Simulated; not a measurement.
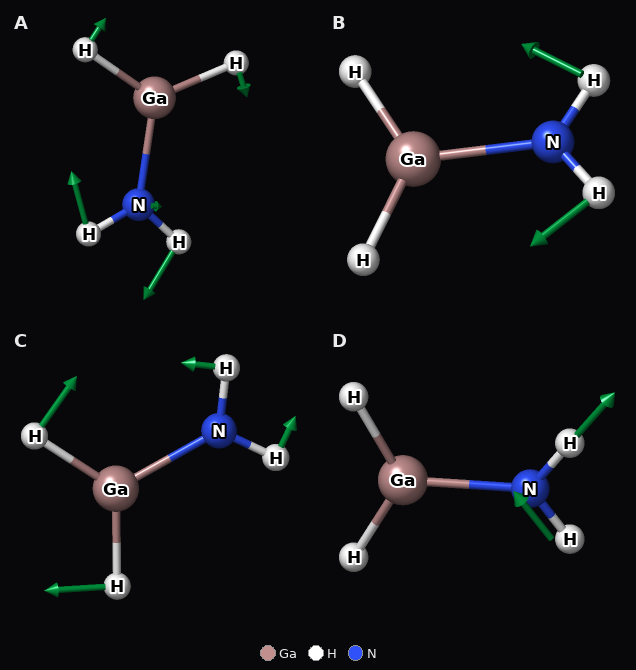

4 normal modes of one molecule or complex, as arrows. Harmonic vibrations computed with RKS PBE0-D4/def2-TZVP at a stationary point of the same level.

### Match the panels to the wavenumbers 436 cm⁻¹, 767 cm⁻¹, 1565 cm⁻¹, 3722 cm⁻¹.

A: 767 cm⁻¹, Ga–N–H bending
B: 1565 cm⁻¹, angle bending
C: 436 cm⁻¹, H–Ga–N bending
D: 3722 cm⁻¹, out-of-phase stretching of 2 N–H bonds

Run time: the PBE0-D4/def2-TZVP vibrational analysis behind this (6 atoms in its input) took 48 s (wall time) on 4 threads of AMD EPYC. The host was shared with other jobs. The program was a development build.
